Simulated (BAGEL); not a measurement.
**CHP (methylidynephosphane): HF/cc-pVTZ (density fitting with qzvpp-jkfit)**

Aim: the energy change on altering one bond length of CHP (methylidynephosphane) at HF/cc-pVTZ (density fitting with qzvpp-jkfit), from 2 runs. 

The calculation is run with BAGEL 1.2.2.

2 further runs of the same task are left out: 2 that didn't finish. Runs told in other sessions of the task aren't counted.

## Step 1: The structure to begin with

CHP: 3 atoms, total charge 0, spin state singlet. SMILES: `C#P`. Geometry: relaxed at GFN2-xTB.

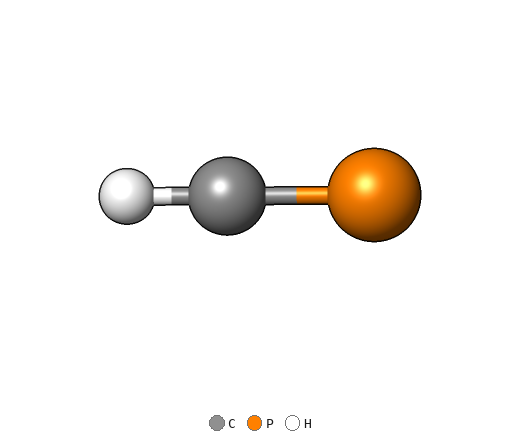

The structure, seen from a chosen angle (carbon grey, phosphorus orange, hydrogen white).

## Step 2: The energy at HF/cc-pVTZ (density fitting with qzvpp-jkfit)

Input file calc.json:

```json
{ "bagel": [

{
  "title": "molecule",
  "basis": "cc-pvtz.json",
  "df_basis": "qzvpp-jkfit",
  "angstrom": true,
  "geometry": [
    { "atom": "C", "xyz": [   -0.137100,    0.059840,   -0.066440 ] },
    { "atom": "P", "xyz": [    1.149220,   -0.512680,    0.574210 ] },
    { "atom": "H", "xyz": [   -1.012120,    0.452840,   -0.507770 ] }
  ]
},
{ "title": "hf" },
{ "title": "print", "file": "orbitals.molden", "orbitals": true }

]}
```

The basis set cc-pVTZ is read from a file made from the Basis Set Exchange's data (not shown).

The run is started by

```console
$ BAGEL_NUM_THREADS=1 BAGEL calc.json > calc.out
```

Standard output:

```text
* using 1 threads per process

  ===============================================================
  ===============================================================

  *** Geometry ***

  { "atom" : "C", "xyz" : [     -0.259081,      0.113081,     -0.125553 ] },
  { "atom" : "P", "xyz" : [      2.171711,     -0.968825,      1.085100 ] },
  { "atom" : "H", "xyz" : [     -1.912630,      0.855744,     -0.959546 ] },

  Number of auxiliary basis functions:      221

  Since a DF basis is specified, we compute 2- and 3-index integrals:
    o Being stored without compression. Storage requirement is 0.011 GB

  Number of basis functions:       78
  Number of electrons      :       22

    * METHOD: MOLECULE                             0.04

  *** RHF ***

  === Nuclear Repulsion ===
    36.8451916375

      * DIIS with orbital gradients will be used.

  === RHF iteration (cc-pvtz.json) ===
      0       -379.07544802          0.01792638           0.01
      1       -379.10032730          0.01546883           0.01
      2       -379.14880247          0.00202042           0.01
      3       -379.14993821          0.00038230           0.01
      4       -379.14998003          0.00004641           0.01
      5       -379.14998107          0.00001335           0.01
      6       -379.14998113          0.00000227           0.01
      7       -379.14998114          0.00000099           0.01
      8       -379.14998114          0.00000028           0.01
      9       -379.14998114          0.00000003           0.01
     10       -379.14998114          0.00000001           0.01
     11       -379.14998114          0.00000000           0.01
    * SCF iteration converged.

    * Permanent dipole moment:
           (    0.133019,    -0.061085,     0.069184) a.u.

    * METHOD: HF                                   0.12

    * METHOD: PRINT                                0.01

  ===============================================================
```

Run time: 0.33 s. Hardware: 1 thread of AMD EPYC 9B45 (Zen 5), shared host.

## Step 3: The distorted shape at the same level

Input file hf.json:

```json
{ "bagel" : [

{
  "title" : "molecule",
  "basis" : "cc-pvtz.json",
  "df_basis" : "qzvpp-jkfit",
  "angstrom" : "true",
  "geometry" : [
    { "atom" : "C", "xyz" : [      -1.166173,       0.517863,      -0.578968 ] },
    { "atom" : "P", "xyz" : [       1.149220,      -0.512680,       0.574210 ] },
    { "atom" : "H", "xyz" : [      -2.041193,       0.910863,      -1.020298 ] }
  ]
},

{ "title" : "hf" },

{ "title" : "print", "file" : "orbitals.molden", "orbitals" : "true" }

]}
```

The basis set cc-pVTZ is read from a file made from the Basis Set Exchange's data (not shown).

The run is started by

```console
$ BAGEL_NUM_THREADS=1 BAGEL hf.json > hf.out
```

Standard output:

```text
* using 1 threads per process

  ===============================================================
  ===============================================================

  *** Geometry ***

  { "atom" : "C", "xyz" : [     -2.203748,      0.978619,     -1.094091 ] },
  { "atom" : "P", "xyz" : [      2.171711,     -0.968825,      1.085100 ] },
  { "atom" : "H", "xyz" : [     -3.857296,      1.721282,     -1.928084 ] },

  Number of auxiliary basis functions:      221

  Since a DF basis is specified, we compute 2- and 3-index integrals:
    o Being stored without compression. Storage requirement is 0.011 GB

  Number of basis functions:       78
  Number of electrons      :       22

    * METHOD: MOLECULE                             0.03

  *** RHF ***

  === Nuclear Repulsion ===
    22.1785506262

      * DIIS with orbital gradients will be used.

  === RHF iteration (cc-pvtz.json) ===
      0       -378.72733474          0.00945354           0.01
      1       -378.72431842          0.01477819           0.01
      2       -378.77876726          0.00327101           0.01
      3       -378.78807296          0.00284585           0.01
      4       -378.79097054          0.00053317           0.01
      5       -378.79127675          0.00008813           0.01
      6       -378.79128173          0.00003258           0.01
      7       -378.79128229          0.00000795           0.01
      8       -378.79128233          0.00000276           0.01
      9       -378.79128234          0.00000284           0.01
     10       -378.79128235          0.00000294           0.01
     11       -378.79128233          0.00000236           0.01
     12       -378.79128233          0.00000194           0.01
     13       -378.79128234          0.00000126           0.01
     14       -378.79128235          0.00000075           0.01
     15       -378.79128235          0.00000038           0.01
     16       -378.79128236          0.00000026           0.01
     17       -378.79128236          0.00000011           0.01
     18       -378.79128236          0.00000010           0.01
     19       -378.79128236          0.00000011           0.01
     20       -378.79128236          0.00000009           0.01
     21       -378.79128236          0.00000005           0.01
     22       -378.79128236          0.00000004           0.01
     23       -378.79128236          0.00000004           0.01
     24       -378.79128236          0.00000003           0.01
     25       -378.79128236          0.00000003           0.01
     26       -378.79128236          0.00000002           0.01
     27       -378.79128236          0.00000002           0.01
     28       -378.79128236          0.00000002           0.01
     29       -378.79128236          0.00000002           0.01
     30       -378.79128236          0.00000001           0.01
     31       -378.79128236          0.00000001           0.01
    * SCF iteration converged.

    * Permanent dipole moment:
           (    1.259785,    -0.563540,     0.631850) a.u.

    * METHOD: HF                                   0.21

    * METHOD: PRINT                                0.01

  ===============================================================
```

It took 0.4 s on 1 thread of AMD EPYC 9B45 (Zen 5), shared host.

## Step 4: What came out

Level: HF/cc-pVTZ (density fitting with qzvpp-jkfit).

```
                                                         quantity          value
                                        first shape: total energy  -379.14998 Eh
                                       first shape: dipole moment         0.41 D
                                         first shape: HOMO energy      -10.36 eV
                                         first shape: LUMO energy        2.12 eV
                                       first shape: HOMO–LUMO gap       12.48 eV
                                    distorted shape: total energy  -378.79128 Eh
                                   distorted shape: dipole moment         3.86 D
                                     distorted shape: HOMO energy       -7.31 eV
                                     distorted shape: LUMO energy       -1.37 eV
                                   distorted shape: HOMO–LUMO gap        5.94 eV
energy change with the C1–P2 bond stretched from 1.547 to 2.784 Å       9.761 eV
```

**Reading.** One bond (distorted shape) is far stretched, which a spin-restricted single reference describes badly; a broken-symmetry solution may lie lower. With the C1–P2 bond stretched from 1.547 to 2.784 Å the energy rises by 9.76 eV (225 kcal/mol). The first shape isn't relaxed at this level, so the change isn't measured from a minimum. A restricted reference can't describe the breaking bond well at this length.
